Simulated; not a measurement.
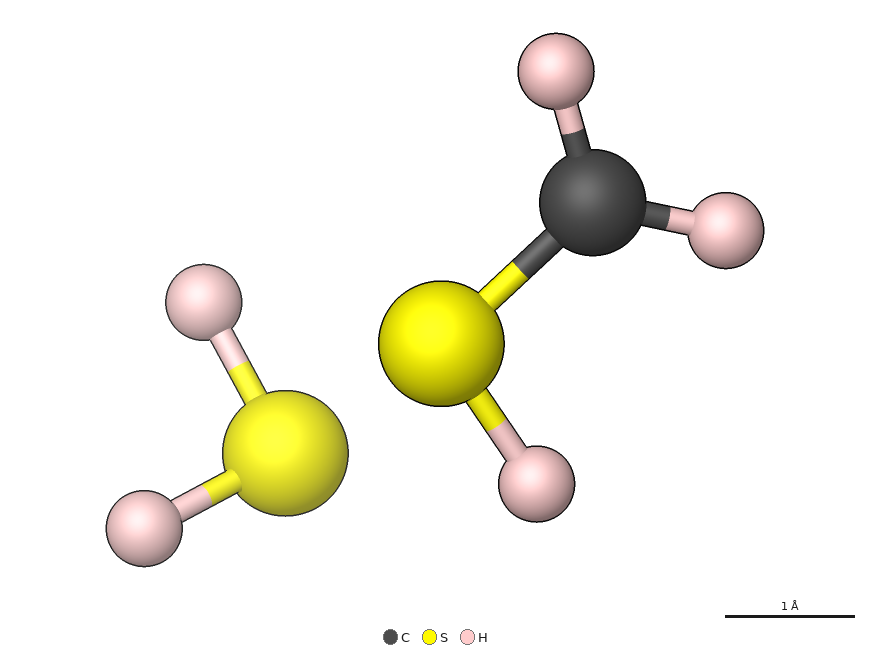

Simulated data, not a measurement (program: the program).

Ball-and-stick drawing of a structure.

Charge +1, singlet.

> Count the atoms of each element.

CH₅S₂⁺, 8 atoms: 1 carbon, 5 hydrogen and 2 sulfur. Judged by distances it falls into 2 fragments: CH3S, H2S.

> Give the symmetry (Schoenflies symbol).

C1.

> Count the bonded pairs by element.

3 S–H, 2 C–H, 1 C–S. Sticks follow a distance rule.

> How many sets of symmetry-equivalent atoms are there?

8: 1 C, 1 S, 1 S, 1 H, 1 H, 1 H, 1 H, 1 H.

Run time: the PBE0-D4/def2-TZVP run behind this (8 atoms in its input) needed 31 s on 2 threads of Arm Neoverse V1. The host was shared, so the time is rough. The program was a development build.
